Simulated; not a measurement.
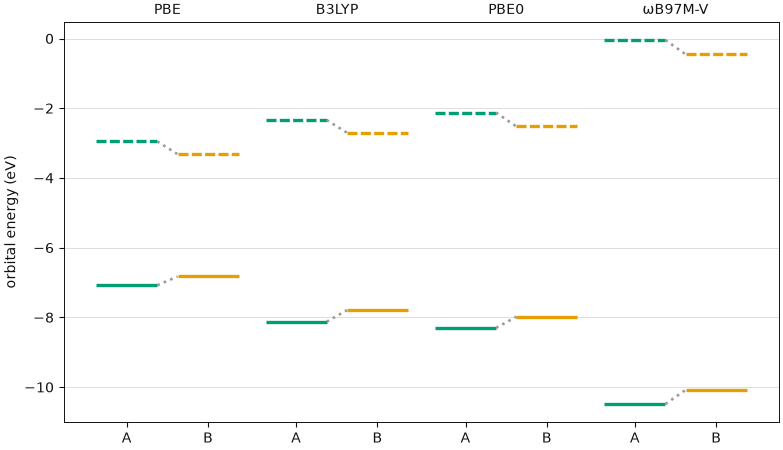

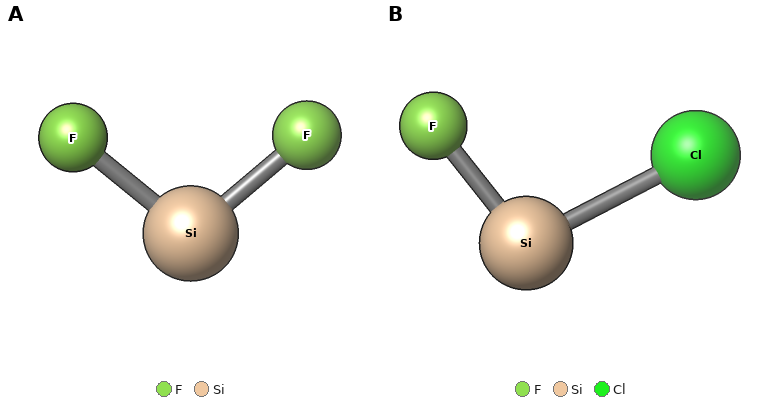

One change: A, SiF₂ (SMILES F[Si]F), becomes B, SiClF (SMILES F[Si]Cl). F on Si is replaced by Cl. HOMO (solid) and LUMO (dashed) computed in def2-TZVPP at PBE0-D4/def2-TZVP geometries, both minima by their frequencies, gas phase.

### What does the change do to HOMO and LUMO?

PBE: the HOMO rises by 0.25 eV, the LUMO falls by 0.37 eV, and the separation goes from 4.13 to 3.51 eV. B3LYP: the HOMO rises by 0.33 eV, the LUMO falls by 0.36 eV, and the separation goes from 5.79 to 5.09 eV. PBE0: the HOMO rises by 0.32 eV, the LUMO falls by 0.40 eV, and the separation goes from 6.18 to 5.46 eV. ωB97M-V: the HOMO rises by 0.41 eV, the LUMO falls by 0.41 eV, and the separation goes from 10.44 to 9.62 eV.

### Do the functionals agree on the effect?

They agree on the direction for both levels; the HOMO shift lies between 0.25 and 0.41 eV and the LUMO shift between −0.41 and −0.36 eV, while the separations themselves differ by up to 6.3 eV between functionals.
